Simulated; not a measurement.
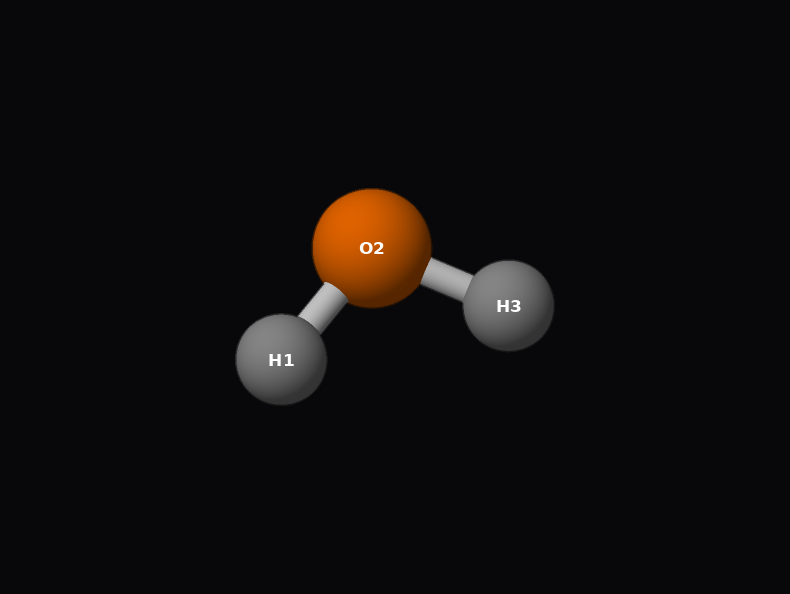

The questions are on Mulliken charges. The computed structure is the end point of a PBE0-D4/def2-TZVP optimisation. Level of theory: RKS PBE0-D4/def2-TZVP.

Give the Mulliken charges atom by atom.

| atom | value (e) |
| --- | --- |
| H1 | 0.32 |
| O2 | −0.65 |
| H3 | 0.32 |

Mulliken values depend strongly on the basis set and can even reverse the polarity of a bond.

Cost: the PBE0-D4/def2-TZVP relaxation behind this (3 atoms in its input) needed 4.2 s of wall time on 4 threads of AMD EPYC. The host was shared with other jobs. The program was a development build.
